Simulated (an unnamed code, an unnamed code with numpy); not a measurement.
# Carriers in SiGe ([001] superlattice of 3 + 3 atomic layers, cell built by hand), part 3 of 3

Wanted: the gap, valleys, effective masses and constant-relaxation-time transport of SiGe ([001] superlattice of 3 + 3 atomic layers, cell built by hand).

unnamed code; DFT r2SCAN, scalar-relativistic, plane waves, PAW; PAW set soft_1.

So far. Step 5 (Bands over the whole zone): The path shows an indirect gap of 0.68 eV (valence top at Γ, conduction bottom between Γ and M). The least direct gap is 0.77 eV. Step 8 (Effective masses): The refined gap is 0.681 eV, within a few meV of the value on the ground-state mesh.

The structure was built from a prototype and need not be the compound's stable phase.

## Step 9: Transport from the interpolated bands

Boltzmann transport with one relaxation time: doping only moves the chemical potential, and τ drops out of the Seebeck and Hall coefficients.

This step: DFT r2SCAN, scalar-relativistic, plane waves, PAW; PAW set soft_1 (unnamed code with numpy post-processing).

This step gave:

```yaml
hole_density_of_states_mass_at_300_k: 0.702 m_e, all valleys
electron_density_of_states_mass_at_300_k: 0.631 m_e, all valleys; rough where light
gap_used: 0.6808 eV
```

Rigid bands, constant relaxation time; rows that the mesh does not resolve are left out; y agrees with x. Transport, by row, the first 40 of 48 rows:

```tsv
T (K)	doping (cm^-3, + holes)	mu - E_VBM (eV)	S x (uV/K)	S z (uV/K)	sigma/tau x (1/(Ω m s))	sigma/tau z (1/(Ω m s))	kappa_e/tau x (W/(m K s))	kappa_e/tau z (W/(m K s))	S² sigma/tau x (W/(m K² s))	S² sigma/tau z (W/(m K² s))	R_H, B along z (cm³/C)	Lorenz number (1e-8 V²/K²)	conductivity mass (m_e)	minority/majority carriers	mean S with tau ~ 1/DOS (uV/K)
300	-1.00e21	0.9845	-47.7	-30.5	8.17e19	5.26e19	6.05e14	3.52e14	1.86e11	4.89e10	-0.00355	2.41	0.391	4.30e-19	-6.8
300	-3.00e20	0.849	-72.7	-87.3	2.91e19	1.86e19	2.01e14	1.19e14	1.54e11	1.42e11	-0.0157	2.27	0.33	2.70e-16	-36.4
300	-1.00e20	0.7735	-120.5	-160.1	1.10e19	5.36e18	7.30e13	3.46e13	1.60e11	1.37e11	-0.0537	2.2	0.309	1.50e-14	-63.6
300	-3.00e19	0.7184	-188	-252.1	3.60e18	1.29e18	2.41e13	9.50e12	1.27e11	8.20e10	-0.192	2.26	0.299	4.20e-13	-110.2
300	-1.00e19	0.6805	-264.9	-336.8	1.24e18	3.84e17	8.28e12	3.15e12	8.74e10	4.35e10	-0.592	2.29	0.294	5.50e-12	-183.9
300	-3.00e18	0.6455	-361.2	-434.7	3.79e17	1.10e17	2.50e12	9.46e11	4.94e10	2.08e10	-1.99	2.28	0.292	7.00e-11	-279.7
300	-1.00e18	0.6159	-453.6	-527.4	1.27e17	3.62e16	8.35e11	3.16e11	2.61e10	1.01e10	-5.98	2.28	0.292	6.60e-10	-372
300	-1.00e17	0.5558	-651	-724.8	1.27e16	3.60e15	8.35e10	3.16e10	5.39e9	1.89e9	-59.8	2.28	0.291	6.80e-8	-569.4
300	1.00e17	0.129	660.3	631	7.68e15	1.09e16	4.83e10	5.83e10	3.35e9	4.35e9	36.9	1.96	0.322	6.80e-8	600.2
300	1.00e18	0.0689	462.2	433	7.70e16	1.09e17	4.86e11	5.85e11	1.65e10	2.05e10	3.66	1.97	0.321	6.60e-10	402.1
300	3.00e18	0.0392	368.1	339.3	2.33e17	3.26e17	1.48e12	1.77e12	3.15e10	3.76e10	1.21	1.99	0.32	7.00e-11	308
300	1.00e19	0.0036	266.9	238.9	7.92e17	1.07e18	5.14e12	6.08e12	5.64e10	6.13e10	0.348	2.05	0.318	5.30e-12	206.4
300	3.00e19	-0.0372	181.1	155.5	2.47e18	3.09e18	1.70e13	1.94e13	8.12e10	7.46e10	0.107	2.21	0.316	3.60e-13	117.9
300	1.00e20	-0.1036	113.9	95.6	8.58e18	8.95e18	6.42e13	6.77e13	1.11e11	8.18e10	0.0304	2.5	0.324	8.40e-15	43.1
300	3.00e20	-0.1902	77.8	76.9	2.61e19	2.40e19	1.81e14	1.75e14	1.58e11	1.41e11	0.0127	2.35	0.333	9.80e-17	43.7
300	1.00e21	-0.3667	31.7	29.4	8.80e19	8.22e19	6.25e14	5.71e14	8.87e10	7.08e10	0.00437	2.35	0.328	3.20e-20	17.2
600	-1.00e21	0.9702	-91.3	-72.7	8.14e19	4.87e19	1.17e15	6.66e14	6.79e11	2.58e11	-0.00365	2.36	0.4	3.20e-10	-35.6
600	-3.00e20	0.8268	-140.3	-145.7	2.77e19	1.72e19	3.81e14	1.94e14	5.45e11	3.66e11	-0.015	2.19	0.349	1.70e-8	-74
600	-1.00e20	0.737	-207.4	-232.9	1.00e19	5.56e18	1.32e14	6.15e13	4.31e11	3.01e11	-0.0502	2.12	0.33	2.90e-7	-129.3
600	-3.00e19	0.6604	-296.5	-334.4	3.14e18	1.58e18	4.09e13	1.79e13	2.76e11	1.77e11	-0.176	2.11	0.322	4.30e-6	-209.6
600	-1.00e19	0.599	-385.9	-428.3	1.06e18	5.16e17	1.39e13	5.99e12	1.59e11	9.46e10	-0.537	2.13	0.32	4.20e-5	-295.9
600	-3.00e18	0.535	-487	-530.4	3.22e17	1.54e17	4.37e12	2.00e12	7.63e10	4.32e10	-1.8	2.24	0.319	4.90e-4	-395.8
600	-1.00e18	0.4779	-575.8	-613	1.08e17	5.16e16	1.99e12	1.26e12	3.58e10	1.94e10	-5.34	3.26	0.317	0.0044	-482.1
600	-1.00e17	0.3733	-489.8	-280.6	1.71e16	9.93e15	3.92e12	3.59e12	4.11e9	7.82e8	-25.6	43.2	-	0.25	-318.5
600	1.00e17	0.3017	354.8	526.9	1.48e16	1.42e16	4.49e12	2.61e12	1.86e9	3.96e9	5.37	44.1	-	0.25	419.5
600	1.00e18	0.197	565.8	545	8.47e16	9.46e16	1.90e12	1.62e12	2.71e10	2.81e10	3.38	3.42	0.322	0.0044	480.2
600	3.00e18	0.1396	480	454.8	2.52e17	2.82e17	3.68e12	3.89e12	5.81e10	5.83e10	1.15	2.39	0.323	4.80e-4	390.8
600	1.00e19	0.0749	378.9	354.1	8.43e17	9.31e17	1.16e13	1.26e13	1.21e11	1.17e11	0.346	2.28	0.323	4.20e-5	289.4
600	3.00e19	0.0112	289.1	266.8	2.55e18	2.73e18	3.48e13	3.76e13	2.13e11	1.95e11	0.115	2.28	0.324	4.00e-6	200.1
600	1.00e20	-0.072	200.3	185.6	8.63e18	8.62e18	1.15e14	1.20e14	3.46e11	2.97e11	0.0355	2.26	0.327	2.40e-7	117.6
600	3.00e20	-0.1738	131.3	127.6	2.62e19	2.46e19	3.32e14	3.18e14	4.53e11	4.00e11	0.0132	2.12	0.329	1.10e-8	80.1
600	1.00e21	-0.3601	63.1	57.8	8.66e19	7.92e19	1.15e15	1.01e15	3.44e11	2.65e11	0.00436	2.18	0.335	9.20e-11	36.9
900	-1.00e21	0.9493	-129.2	-116.8	8.10e19	4.67e19	1.66e15	9.77e14	1.35e12	6.37e11	-0.00374	2.28	0.405	4.60e-7	-65
900	-3.00e20	0.7898	-196.2	-193.7	2.64e19	1.58e19	5.38e14	2.81e14	1.02e12	5.93e11	-0.0143	2.2	0.369	1.20e-5	-115.2
900	-1.00e20	0.6804	-273.6	-281.9	9.25e18	5.32e18	1.88e14	9.20e13	6.93e11	4.23e11	-0.0464	2.18	0.355	1.50e-4	-184.7
900	-3.00e19	0.5776	-367.7	-380.2	2.85e18	1.59e18	6.37e13	3.35e13	3.86e11	2.30e11	-0.159	2.45	0.348	0.0019	-273.6
900	-1.00e19	0.4906	-442.1	-443.1	9.85e17	5.50e17	4.00e13	2.96e13	1.93e11	1.08e11	-0.459	4.83	0.341	0.017	-340
900	-3.00e18	0.4069	-409.6	-329.1	3.78e17	2.27e17	6.11e13	5.35e13	6.34e10	2.46e10	-0.998	19.9	-	0.14	-271.1
900	-1.00e18	0.36	-228.5	-67.9	2.62e17	1.80e17	8.26e13	6.57e13	1.37e10	8.31e8	-0.883	36.4	-	0.48	-69.2
900	-1.00e17	0.3343	-64.7	108.2	2.41e17	1.83e17	8.89e13	6.49e13	1.01e9	2.14e9	-0.459	40.5	-	0.93	76.6
```

Mean of the diagonal. Seebeck coefficient against p-type doping:

```tsv
p-type doping (cm^-3)	300 K (μV/K)	600 K (μV/K)	900 K (μV/K)
1.0e17	651	412	32.5
1.0e18	452	559	194
3.0e18	358	472	379
1.0e19	258	371	416
3.0e19	173	282	343
1.0e20	108	195	249
3.0e20	77.5	130	169
1.0e21	30.9	61.3	88.2
```

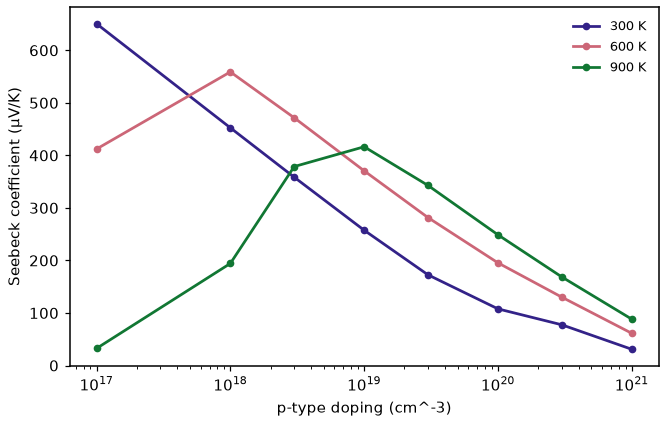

Seebeck coefficient, plotted against p-type doping.

The density of states by energy, zero at the valence-band maximum; read off at these points:

```tsv
energy (eV)	density of states (states/eV/cell)
-1.4	2.44
-1.2	1.76
-1.0	1.81
-0.8	1.19
-0.6	0.904
-0.4	0.623
-0.2	0.471
0.0	0.019
0.2	0
0.4	0
0.6	0
0.8	0.311
1.0	1.01
1.2	1.47
1.4	1.91
1.6	2.01
1.8	3.03
2.0	4.21
```

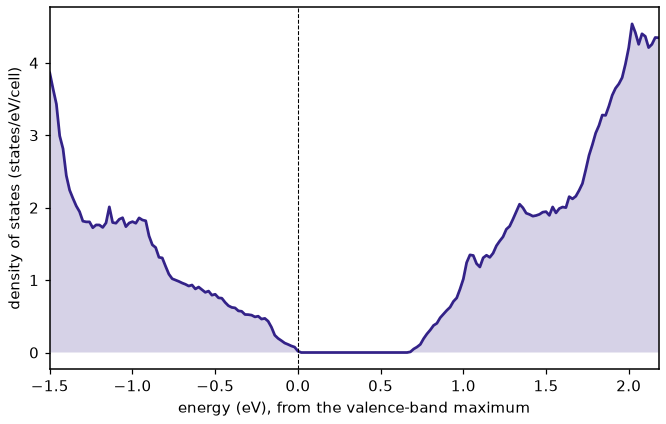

Density of states against energy.

The hot, lightly doped rows show conduction by both carriers. Its onset is set by the gap, which a semilocal level does not get right.

Settings: bands on 12×12×12 points, 1027 star functions (5 a point), sums on 88×88×121; no shift of the gap.

The thermal density-of-states mass of electrons, 0.63 mₑ, differs from 0.54 mₑ from the curvature and the valley count: further valleys within a few kT add their states.

## Step 10: Results

```
gap                                                      : 0.681 eV, indirect
valence-band maximum                                     : Γ
conduction-band minimum                                  : Γ–M at 0.46
electron masses (mₑ)                                     : 0.192, 0.192, 1.08
electron valleys                                         : 2
hole masses along [100], from the top branch down (mₑ)   : 1.9, 0.069, 0.246
hole masses along [001], from the top branch down (mₑ)   : 0.23, 0.23, 0.0996
Seebeck coefficient at 300 K, n-type 1e19 cm⁻³ (x, y, z) : -265, -265, -337 µV/K
Seebeck coefficient at 300 K, p-type 1e19 cm⁻³ (x, y, z) : 267, 267, 239 µV/K
```

What this shows: SiGe ([001] superlattice of 3 + 3 atomic layers, cell built by hand) has an indirect gap of 0.68 eV at this level, from Γ to Γ–M at 0.46, with conductivity masses of 0.26 mₑ (from the curvature) for electrons and 0.32 mₑ (thermal average) for holes. The conduction valley is strongly anisotropic: its heaviest mass is 5.6 times its lightest. A second conduction valley lies only 0.063 eV higher, within a few kT at 300 K, so it holds a share of the electrons that grows with its mass, and the mass of the lowest valley alone does not describe them. The valence top is 2-fold degenerate, so holes have several branches whose masses depend on direction. At 1e20 cm⁻³ and 300 K the power factor over τ is larger for electrons, by a factor of 1.5; equal relaxation times are assumed, which favours heavy bands. At low doping and high temperature, carriers excited across this gap cut the Seebeck coefficient and raise the Lorenz number. Between 1e17 and 1e18 cm⁻³ the Seebeck coefficient of holes falls by 198 µV/K, the (k/e) ln 10 = 198 µV/K a decade of a non-degenerate gas. The Lorenz number goes from 1.96 there (1.86 for one parabolic band at constant τ) to 2.35 at 1e21 cm⁻³, near the degenerate limit of 2.44, in 1e-8 V²/K². At 300 K and 1e18 cm⁻³ the electrons give a Lorenz number of 2.28e-8 V²/K², against 1.86e-8 for one parabolic band: non-parabolic or further bands raise it, and so does an edge that the interpolation resolves poorly, so the value is rough. Semilocal functionals usually give gaps that are too small, and light masses that are too light along with them. Spin–orbit coupling is left out, which can shift and split bands of the heavier elements. The PAW files were made for PBE, whichever functional acts on the valence electrons. The cell was built by hand with ideal stacking and relaxed free-standing, without a substrate.

Measured cost of this study's runs, whether or not they are used above (unnamed code, r2SCAN, SiGe, 6 atoms, cutoff 500 eV), all on 4 threads of Intel Xeon at 2.50GHz (Skylake/Cascade Lake), shared host:

| run | k-mesh | dense mesh | runs | wall time |
| --- | --- | --- | --- | --- |
| SCF | 6×6×6 | – | 1 | 19 s |
| cell relaxation | 8×8×8 | – | 2 | 1.8 to 2.4 min each |
| SCF, dense-mesh levels and bands, from a saved state | 8×8×8 | 12×12×12 | 1 | 73 s |
| SCF and states at listed k-points, from a saved state | 8×8×8 | – | 3 | 38 to 100 s each |

Each time is that of one step. Some steps read the files of earlier runs, which need not all be listed here.

[Launcher and loader lines and one remark on files are left out of these logs.]

[Logs are printed without paths, hosts, clocks, repeated set-up lines and the standing remarks that a program may print on its own settings, such as how far it seeks lower states.]

[Hosts, paths, dates, database ids (printed as entryN), source tags and the programs' standing remarks are cut or masked in the printed files.]
